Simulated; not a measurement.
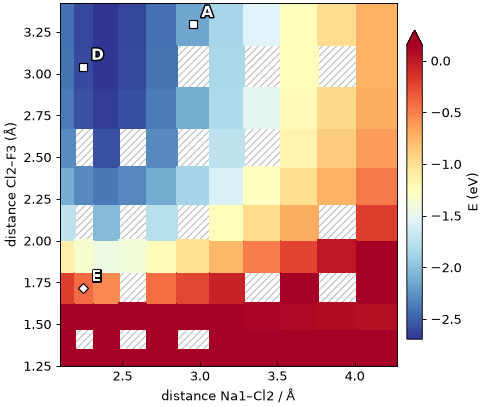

The system Na + ClF, spin multiplicity 2. 
- First axis: distance Na1–Cl2. Second axis: distance Cl2–F3.
- Nothing is relaxed (the angle Na1–Cl2–F3 is fixed at 180 degrees).
- Grid: 11 × 11 points. At 17 points there is no value.
- Energies: eV, counted from Na far from the relaxed ClF (each part in its own basis).
- Energies and slopes of some neighbouring points disagree (a jump in structure or state, or too coarse a mesh).
- All numbers below come from an electronic-structure code, UHF/def2-TZVPD.

In the figure: one coloured cell a grid point, one colour for all values above the top of the scale, hatched blanks where no value was computed, lettered points.

Question: Is D the lowest point of the computed grid?

Answer: No. D lies 0.09 eV above the lowest grid point, which is at distance Na1–Cl2 = 2.391 Å, distance Cl2–F3 = 3.296 Å.

Question: Rank the lettered points by energy, lowest first.

Answer: D (−2.60 eV), A (−2.15 eV), E (−0.41 eV).

The run behind this (3 atoms in its input) took 14 min on one thread of Arm Neoverse V2. Launch command: `dft run input.yaml --threads 1 --pin off --max-ram 2560MiB --backend cpu --events-out ev --progress --plain --runs-dir out`. The host was shared with other jobs. The program was a development build.
